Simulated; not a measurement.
# Moving the knobs of a GW run on Te2Mo (2H monolayer)

A base run on Te2Mo (2H monolayer), then changed inputs.

Main program and level: unnamed code; G0W0 on PBE, plane waves, PAW.

In doubt: GW ran without a cut-off Coulomb interaction for the vacuum (step 4), so the values of those runs are not to be relied on.

## (1) Set-up

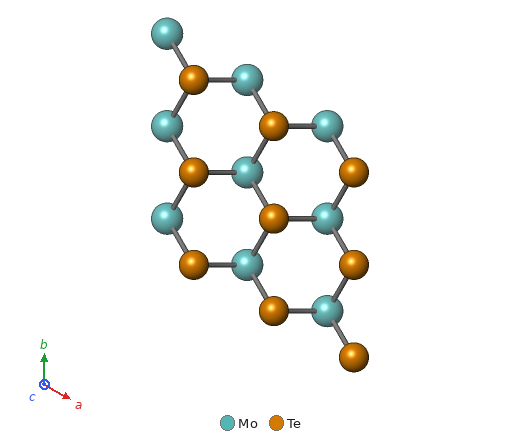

The cell as given, from above (molybdenum teal, tellurium orange). 3×3×1 cells are drawn.

The cell holds 3 atoms: 1 Mo and 2 Te. Its edges and angles: a = 3.555 Å, b = 3.555 Å, c = 30.400 Å, α = 90.0°, β = 90.0°, γ = 120.0°. Vacuum lies along c.

The structure was relaxed with PBE. The runs that relaxed it are not among those shown. Spin-orbit coupling is left out unless a step names it. The default PAW set here is soft_2. Its files were made with PBE. The Coulomb interaction is cut off across the vacuum.

## (2) The base run: 6×6×1 mesh, 405 empty bands, screening to 66 eV

Now the one-shot GW correction: screening in the RPA, then the self-energy of the levels asked for.

File input.yaml:

```yaml
crystal:
  lattice:
    - [3.5550178363, 0.0, 0.0]
    - [-1.7775089182, 3.0787357571, 0.0]
    - [0.0, 0.0, 30.4]
  atoms:
    - { symbol: Mo, position: [0.3333333333, 0.6666666667, 0.5] }
    - { symbol: Te, position: [0.6666666667, 0.3333333333, 0.5594686411] }
    - { symbol: Te, position: [0.6666666667, 0.3333333333, 0.4405313589] }
  periodic: [true, true, false]
kpoints:
  mp_grid: { grid: [6, 6, 1] }
hamiltonian:
  xc: pbe
scf:
  occupations: { method: fixed }
gw:
  n_empty_bands: 405
  ecut_chi: 66.0
  qp_bands: [v2, c2]
  qp_kpoints: band_edges
  screening: { model: contour_deformation }
```

Launch:

```
$ dft run input.yaml --threads 3 --pin off --max-ram 92160MiB --backend cuda --events-out ev --progress --plain --runs-dir out --devices 1 --max-vram 13GiB
```

Numbers of over 12 decimals in the logs are rounded to 6 here.

The log of the run:

```text
GPUs: using 1 of 1 available (devices: 1).
Engine: dft, x86_64-unknown-linux-gnu
Pseudopotentials: kind: paw
Pseudopotential: Mo, paw, valence charge 14, recommended cutoff 420 eV (normal), Mo.paw
Pseudopotential: Te, paw, valence charge 16, recommended cutoff 420 eV (normal), Te.paw
Functional definition: PBE
  parameter kappa = 0.804
  parameter beta = 0.066725
  exchange = pbe_x(kappa = kappa, mu = beta*pi^2/3)
  correlation = pbe_c(beta = beta)
device memory: the entry about to start is reckoned to put 2.9 GiB on a device that reports 45.0 GiB free (of which the cap on the GPU budget leaves the run 13.0 GiB)
GPU FFT provider: cuFFT
GPU libraries: cuBLAS 13.8.2, cuFFT 12.4.0, cuSOLVER 12.3.4
Crystal: 3 atoms, lattice volume = 332.727 Å³
Basis set: ecut = 420 eV, 6407 PW (Γ)
Bands: 28, of which v1, the nominal top of the filled ones, is band 23 counted from 1 (22 counted from 0)
Symmetry: 12 space group operations
Space group: P-6m2 (ITA 187), of the structure as read, at distance tolerance 6.9e-5 Å
k-points: 7 of 36 (time reversal used)
Non-local potential: Mo, projectors of the file, l = 0: 3, l = 1: 2, l = 2: 2, l = 3: 1
Non-local potential: Te, projectors of the file, l = 0: 2, l = 1: 2, l = 2: 2, l = 3: 2
PAW form: soft (Blöchl's): semilocal exchange-correlation on the pseudo side does not see the compensation charge
PAW one-centre angular grid: Mo, 590 points (default); XC on 64 Gauss nodes
PAW one-centre angular grid: Te, 590 points (default); XC on 64 Gauss nodes
Initial density: superposition of atomic densities (neutral atoms: chi_scale 0, normalization atom), corrected by the library's trained network
Initial wavefunctions: pseudopotential atomic-orbital guess
GPU buffer pool allocated for 124416 grid points (all kernels)
GPU transforms: local potential and band sums: pruned to the plane-wave sphere, on 24×24×216
Functional: x = pbe(κ = 0.804, μ = 0.219515), c = pbe(β = 0.066725)
SCF iter   1: F=—  HF=-18916.719940 eV  |F-HF|=—  |Δ(HF+E_count)|=         —  Δρ=2.28e-3  dr2=6.12e-3  ethr=1.77e-3  ⟨swp⟩=8.0  Hψ=981  notcnv=0  defer=20
preconditioner: auto → Resta (q_TF=auto, 1.962 Å⁻¹)  ε∞=2.4  [insulator: Δε(μ)=1.091 eV  Ē_g=7.183 eV  n_scr=18 (ndim 8)  ℏωp=8.6 eV  f_vac=0.747  ε∞_Penn≈2.4  vacuum switching on, ρ_ref=3.7e-3 e/Å³]
SCF iter   2: F=—  HF=-18916.725209 eV  |F-HF|=—  |Δ(HF+E_count)|=   5.27e-3  Δρ=1.20e-3  dr2=1.67e-3  ethr=1.33e-5  ⟨swp⟩=4.4  Hψ=476  notcnv=0  defer=21
SCF iter   3: F=—  HF=-18916.728135 eV  |F-HF|=—  |Δ(HF+E_count)|=   2.93e-3  Δρ=6.52e-4  dr2=4.06e-3  ethr=3.64e-6  ⟨swp⟩=3.4  Hψ=406  notcnv=0  defer=21  recentre
SCF iter   4: F=—  HF=-18916.727715 eV  |F-HF|=—  |Δ(HF+E_count)|=   4.20e-4  Δρ=1.47e-4  dr2=1.26e-4  ethr=3.64e-6  ⟨swp⟩=2.7  Hψ=280  notcnv=0  defer=21
[...]
G₀W₀ screening: q 1/7
[... further progress lines ...]
SCF converged after 7 iterations
Free energy (F): -18916.727733 eV
Harris-Foulkes:  -18916.727733 eV  (|F-HF|=1.88e-8)
Internal energy: -18916.727733 eV  (E = F + TS)
E sigma→0 (E₀):  -18916.727733 eV
Fermi energy:    -4.869109 eV
--- Per-component energies (eV) ---
  E_band       = -1360.397990
  E_kinetic    = 802.738802
  E_local      = -104137.972907  (includes V_loc(G=0)·N_el)
  E_nonlocal   = -476.424849
  E_hartree    = 51896.818229
  E_xc         = -431.955157
  E_vxc        = -437.158409  (∫ρ·V_xc dr)
  E_paw        = -12526.922042  (= ΣΔE_a)
  E_vpaw       = -905.183370  (= ΣTr[D̂ρ^β])
  E_aug_tail   = -0.000319  (compensation charges beyond the density's cutoff)
  E_ewald      = 45956.990510
  E_smearing   = -0.000000  (= −TS)
  E_closure    = 0.000000  (closes the sum)
  Σ components = -18916.727733   (vs F -18916.727733, Δ=0.00e0)
--- Band table (eV; the first three rows and the last of 7) ---
  k-point 0: bands = [... 19 lower, -6.5071, -5.7421, -5.7421, -5.3212, -1.8309 (-1.8309°), -1.8309 (-1.8309°), -1.5601, -1.5601, ... 1 higher]
  k-point 1: bands = [... 19 lower, -6.2124, -6.1753, -5.6904, -5.4126, -2.9223, -2.7125, -2.2286, -1.5709, ... 1 higher]
  k-point 2: bands = [... 19 lower, -6.8536, -6.3088, -5.8120, -5.5528, -3.3998, -3.1481, -2.2459, -1.2995, ... 1 higher]
  k-point 6: bands = [... 19 lower, -7.7810, -7.7768, -6.5927, -4.8691, -3.7931, -2.9903, -2.3718, -0.8678, ... 1 higher]
  ° read free of the cell's end (the report's vacuum.weakly_bound_levels)
--- G₀W₀: contour deformation, 7 samples at zero and on the imaginary axis and 2 off it, 36 q-points, 405 empty bands' worth ---
  eigenvalues of the whole cell's RPA ε∞ on this k-mesh (on a slab, of 1 + 4πα/V) = 1.1996, 5.4081, 5.4081; static W/v taken at q = 0 is 0.389837
  bands read: the sum over 428 bands ends inside a degenerate multiplet in 1 slot, whose members it reads at an even weight; the widest, k=0: bands 428 to 429 (counted from 1) at 1/2 each
  gw.qp_kpoints: band_edges: 7 of 7 stored k-points solved, in 1 pass; an edge of the gap read off the rows below is read off those points alone
    ik  band        ε_KS         Σx   Σc(E_QP)       V_xc       Z   E_QP_lin       E_QP  E_QP is
     0    22     -5.7421   -19.6344     1.0071   -18.7538  0.6940    -5.6162    -5.6156  root
     0    23     -5.3212   -17.8352     0.8142   -17.0469  0.6861    -5.2952    -5.2952  root
     0    24     -1.8309   -12.5566    -3.7578   -16.7842  0.6878    -1.3438    -1.3610  root
     0    25     -1.8309   -12.5566    -3.7578   -16.7842  0.6878    -1.3438    -1.3610  root
     1    22     -5.6904   -16.0743     1.3841   -14.3975  0.7166    -5.9872    -5.9831  root
     1    23     -5.4126   -18.2552     0.8681   -17.4383  0.6836    -5.3614    -5.3613  root
     1    24     -2.9223   -12.4321    -3.6715   -16.5667  0.6933    -2.4445    -2.4592  root
     1    25     -2.7125   -13.1616    -3.6861   -17.4285  0.7074    -2.1113    -2.1317  root
[...]
6    22     -6.5927   -18.2794     1.9790   -16.1420  0.6768    -6.7525    -6.7511  root
     6    23     -4.8691   -18.2844     0.3017   -18.1072  0.6847    -4.7451    -4.7446  root
     6    24     -3.7931   -15.2967    -3.6464   -19.5772  0.6796    -3.1366    -3.1591  root
     6    25     -2.9903   -12.8796    -3.7392   -17.1910  0.7030    -2.3991    -2.4182  root
```

The job ended after 29 s (1 × NVIDIA H100 80GB HBM3 (shared by 6 runs) with 3 threads of AMD EPYC 7R13 (Zen 3), shared host; peak memory 1.7 GiB).

Numbers from this step:

| Item | Value |
| --- | --- |
| bands summed | 428 |
| plane waves in the screening matrix | 419 |
| q-points in the mesh | 36 |
| G0W0 gap on the mesh | 1.585 eV |
| k of the valence top | 0.3333, 0.3333, 0 |
| k of the conduction bottom | 0.3333, 0.3333, 0 |
| starting gap on the mesh | 1.076 eV |
| Z at the valence top | 0.6847 |
| Z at the conduction bottom | 0.6796 |
| least direct G0W0 gap on the computed points | 1.585 eV |

The gap on the mesh goes from 1.08 eV to 1.59 eV, a correction of +0.51 eV. Between the two edge states, bare exchange in place of the xc potential would open the gap by 4.46 eV, and correlation takes back 3.95 eV.

## (3) Variant: taller cell

The cell differs from the one that the last finished run ended in (c 30.400 → 42.400 Å).

File input.yaml:

```yaml
crystal:
  lattice:
    - [3.5550178363, 0.0, 0.0]
    - [-1.7775089182, 3.0787357571, 0.0]
    - [0.0, 0.0, 42.4]
  atoms:
    - { symbol: Mo, position: [0.3333333333, 0.6666666667, 0.5] }
    - { symbol: Te, position: [0.6666666667, 0.3333333333, 0.5426378936] }
    - { symbol: Te, position: [0.6666666667, 0.3333333333, 0.4573621064] }
  periodic: [true, true, false]
kpoints:
  mp_grid: { grid: [6, 6, 1] }
hamiltonian:
  xc: pbe
scf:
  occupations: { method: fixed }
gw:
  n_empty_bands: 565
  ecut_chi: 66.0
  qp_bands: [v2, c2]
  qp_kpoints: band_edges
  screening: { model: contour_deformation }
```

The log of the run:

```text
GPUs: using 1 of 1 available (devices: 1).
[...]
GPU FFT provider: cuFFT
GPU libraries: cuBLAS 13.8.2, cuFFT 12.4.0, cuSOLVER 12.3.4
Crystal: 3 atoms, lattice volume = 464.066 Å³
Basis set: ecut = 420 eV, 8955 PW (Γ)
Bands: 28, of which v1, the nominal top of the filled ones, is band 23 counted from 1 (22 counted from 0)
[... 1 set-up line as in the run before ...]
[...]
k-points: 7 of 36 (time reversal used)
[...]
GPU buffer pool allocated for 165888 grid points (all kernels)
[...]
SCF iter   1: F=—  HF=-18916.720129 eV  |F-HF|=—  |Δ(HF+E_count)|=         —  Δρ=1.93e-3  dr2=6.14e-3  ethr=1.77e-3  ⟨swp⟩=7.9  Hψ=985  notcnv=0  defer=21
[...]
SCF iter   7: F=-18916.727753 eV  HF=-18916.727753 eV  |F-HF|=7.21e-8  |Δ(HF+E_count)|=   1.01e-6  Δρ=1.97e-6  dr2=1.82e-8  ethr=2.17e-10  ⟨swp⟩=21.0  Hψ=1158  notcnv=0
SCF 1 converged in 7 iterations: F = -18916.727753 eV  dr2 = 1.82e-8
[...]
NSCF: frozen V_eff on 7 k-points
[...]
G₀W₀ screening: q 1/7
[... further progress lines ...]
SCF converged after 7 iterations
Free energy (F): -18916.727753 eV
[...]
Internal energy: -18916.727753 eV  (E = F + TS)
E sigma→0 (E₀):  -18916.727753 eV
Fermi energy:    -4.868994 eV
[...]
--- Band table (eV; the first three rows and the last of 7) ---
  k-point 0: bands = [... 19 lower, -6.5070, -5.7420, -5.7420, -5.3211, -1.8308 (-1.8308°), -1.8308 (-1.8308°), -1.5600, -1.5600, ... 1 higher]
  k-point 1: bands = [... 19 lower, -6.2123, -6.1752, -5.6904, -5.4125, -2.9222, -2.7125, -2.2285, -1.5708, ... 1 higher]
  k-point 2: bands = [... 19 lower, -6.8535, -6.3088, -5.8119, -5.5527, -3.3997, -3.1480, -2.2458, -1.2995, ... 1 higher]
  k-point 6: bands = [... 19 lower, -7.7809, -7.7767, -6.5927, -4.8690, -3.7930, -2.9902, -2.3717, -0.8678, ... 1 higher]
  ° read free of the cell's end (the report's vacuum.weakly_bound_levels)
[...]
0    22     -5.7420   -19.6344     1.0045   -18.7538  0.6939    -5.6187    -5.6181  root
     0    23     -5.3211   -17.8351     0.8121   -17.0469  0.6861    -5.2972    -5.2972  root
     0    24     -1.8308   -12.5566    -3.7603   -16.7842  0.6878    -1.3465    -1.3635  root
     0    25     -1.8308   -12.5566    -3.7603   -16.7842  0.6878    -1.3465    -1.3635  root
     1    22     -5.6904   -16.0743     1.3817   -14.3975  0.7166    -5.9896    -5.9854  root
     1    23     -5.4125   -18.2552     0.8659   -17.4383  0.6836    -5.3635    -5.3634  root
     1    24     -2.9222   -12.4320    -3.6739   -16.5666  0.6933    -2.4470    -2.4615  root
     1    25     -2.7125   -13.1615    -3.6885   -17.4284  0.7074    -2.1138    -2.1340  root
[...]
6    22     -6.5927   -18.2793     1.9767   -16.1419  0.6768    -6.7548    -6.7533  root
     6    23     -4.8690   -18.2843     0.2987   -18.1072  0.6847    -4.7479    -4.7474  root
     6    24     -3.7930   -15.2967    -3.6487   -19.5772  0.6796    -3.1390    -3.1612  root
     6    25     -2.9902   -12.8796    -3.7414   -17.1909  0.7029    -2.4014    -2.4203  root
```

Elapsed: 60 s, on 1 × NVIDIA H100 80GB HBM3 (shared by 6 runs) with 3 threads; peak memory 2.3 GiB; 90 s of CPU time.

The G0W0 gap on the mesh is 1.586 eV.

Against the base:

```
        setting  base  variant
    empty bands   405      565
cell height (Å)  30.4     42.4
```

```
                                    quantity  variant   base
                    starting gap on the mesh    1.076  1.076
                        G0W0 gap on the mesh    1.586  1.585
least direct G0W0 gap on the computed points    1.586  1.585
                        Z at the valence top    0.685  0.685
                  Z at the conduction bottom    0.680  0.680
```

## (4) Variant: repeated sheets, Coulomb interaction not cut

The cell differs from the one that the last finished run ended in (c 42.400 → 19.600 Å).

File input.yaml:

```yaml
crystal:
  lattice:
    - [3.5550178363, 0.0, 0.0]
    - [-1.7775089182, 3.0787357571, 0.0]
    - [0.0, 0.0, 19.6]
  atoms:
    - { symbol: Mo, position: [0.3333333333, 0.6666666667, 0.5] }
    - { symbol: Te, position: [0.6666666667, 0.3333333333, 0.592237076] }
    - { symbol: Te, position: [0.6666666667, 0.3333333333, 0.407762924] }
  periodic: [true, true, true]
kpoints:
  mp_grid: { grid: [6, 6, 1] }
hamiltonian:
  xc: pbe
scf:
  occupations: { method: fixed }
gw:
  n_empty_bands: 261
  ecut_chi: 66.0
  qp_bands: [v2, c2]
  qp_kpoints: band_edges
  screening: { model: contour_deformation }
```

The log of the run:

```text
GPUs: using 1 of 1 available (devices: 1).
[...]
GPU FFT provider: cuFFT
GPU libraries: cuBLAS 13.8.2, cuFFT 12.4.0, cuSOLVER 12.3.4
Crystal: 3 atoms, lattice volume = 214.521 Å³
Basis set: ecut = 420 eV, 4151 PW (Γ)
Bands: 28, of which v1, the nominal top of the filled ones, is band 23 counted from 1 (22 counted from 0)
[... 1 set-up line as in the run before ...]
[...]
k-points: 7 of 36 (time reversal used)
[...]
GPU buffer pool allocated for 77760 grid points (all kernels)
[...]
SCF iter   1: F=—  HF=-18916.720425 eV  |F-HF|=—  |Δ(HF+E_count)|=         —  Δρ=2.85e-3  dr2=6.19e-3  ethr=1.77e-3  ⟨swp⟩=5.9  Hψ=746  notcnv=0  defer=21
[...]
SCF iter   7: F=-18916.727778 eV  HF=-18916.727778 eV  |F-HF|=3.12e-9  |Δ(HF+E_count)|=   3.97e-7  Δρ=4.09e-6  dr2=5.45e-8  ethr=2.17e-10  ⟨swp⟩=11.1  Hψ=864  notcnv=0
SCF 1 converged in 7 iterations: F = -18916.727778 eV  dr2 = 5.45e-8
[...]
G₀W₀ screening: q 1/7
[... further progress lines ...]
SCF converged after 7 iterations
Free energy (F): -18916.727778 eV
[...]
Internal energy: -18916.727778 eV  (E = F + TS)
E sigma→0 (E₀):  -18916.727778 eV
Fermi energy:    1.135705 eV
[...]
--- Band table (eV; the first three rows and the last of 7) ---
  k-point 0: bands = [... 19 lower, -0.5023, 0.2627, 0.2627, 0.6836, 4.1738, 4.1738, 4.4447, 4.4447, ... 1 higher]
  k-point 1: bands = [... 19 lower, -0.2077, -0.1705, 0.3143, 0.5922, 3.0825, 3.2922, 3.7762, 4.4338, ... 1 higher]
  k-point 2: bands = [... 19 lower, -0.8488, -0.3041, 0.1928, 0.4520, 2.6050, 2.8567, 3.7589, 4.7052, ... 1 higher]
  k-point 6: bands = [... 19 lower, -1.7762, -1.7721, -0.5880, 1.1357, 2.2117, 3.0145, 3.6330, 5.1369, ... 1 higher]
[...]
0    22      0.2627   -19.6541     1.0956   -18.7537  0.6982     0.4566     0.4579  root
     0    23      0.6836   -17.8591     0.9004   -17.0468  0.6901     0.7714     0.7717  root
     0    24      4.1738   -12.5438    -3.7718   -16.7842  0.6919     4.6580     4.6425  root
     0    25      4.1738   -12.5438    -3.7718   -16.7842  0.6919     4.6580     4.6425  root
     1    22      0.3143   -16.1054     1.4712   -14.3975  0.7210     0.0752     0.0776  root
     1    23      0.5922   -18.2723     0.9511   -17.4383  0.6877     0.7087     0.7093  root
     1    24      3.0825   -12.4056    -3.6974   -16.5663  0.6974     3.5593     3.5457  root
     1    25      3.2922   -13.1474    -3.7019   -17.4287  0.7117     3.8899     3.8716  root
[...]
6    22     -0.5880   -18.3130     2.0667   -16.1420  0.6803    -0.6928    -0.6922  root
     6    23      1.1357   -18.2980     0.3841   -18.1072  0.6888     1.3279     1.3290  root
     6    24      2.2117   -15.2950    -3.6524   -19.5772  0.6837     2.8610     2.8414  root
     6    25      3.0145   -12.8513    -3.7653   -17.1910  0.7072     3.6060     3.5888  root
```

The job ended after 16 s (1 × NVIDIA H100 80GB HBM3 (shared by 6 runs) with 3 threads; peak memory 1.3 GiB; 16 s of CPU time).

Against the base:

```
        setting               base  variant
    empty bands                405      261
cell height (Å)               30.4     19.6
Coulomb cut-off  across the vacuum     none
```

```
                                    quantity  variant   base
                    starting gap on the mesh    1.076  1.076
                        G0W0 gap on the mesh    1.512  1.585
least direct G0W0 gap on the computed points    1.512  1.585
                        Z at the valence top    0.689  0.685
                  Z at the conduction bottom    0.684  0.680
```

## (5) Summary of results

- base: 1.59 eV, 29 s
- taller cell: 1.59 eV, 60 s
- repeated sheets, Coulomb interaction not cut: 1.51 eV, 16 s

Taller cell: the gap moves by +0.001 eV and the time by a factor of 2.0. The variant differs from the base in empty bands and cell height together, so the change can't be laid to one of them. Repeated sheets, Coulomb interaction not cut: the gap moves by −0.07 eV; such settings are too crude to quote. The variant differs from the base in empty bands, cell height and Coulomb cut-off together, so the change can't be laid to one of them. All runs here use a coarse mesh and modest cutoffs; they test settings and are not final values. The mesh in the plane is coarse for a sheet; gap and any exciton binding can still move on denser ones. The many-body steps are scalar-relativistic: spin-orbit coupling is not in them.

[Paths, hosts, dates, memory and timing lines, banners, echoed tables and standing remarks are left out of the program output.]

[Logs are printed without paths, hosts, clocks, repeated set-up lines and the standing remarks that a program may print on its own settings, such as how far it seeks lower states.]

[Runs of the session that timed out or met a known fault of the program may be left out.]

[Cells called generated may have been cut or substituted from an entry of the Crystallography Open Database or the Materials Project.]

[Hosts, paths, dates, database ids (printed as entryN), source tags and the programs' standing remarks are cut or masked in the printed files.]
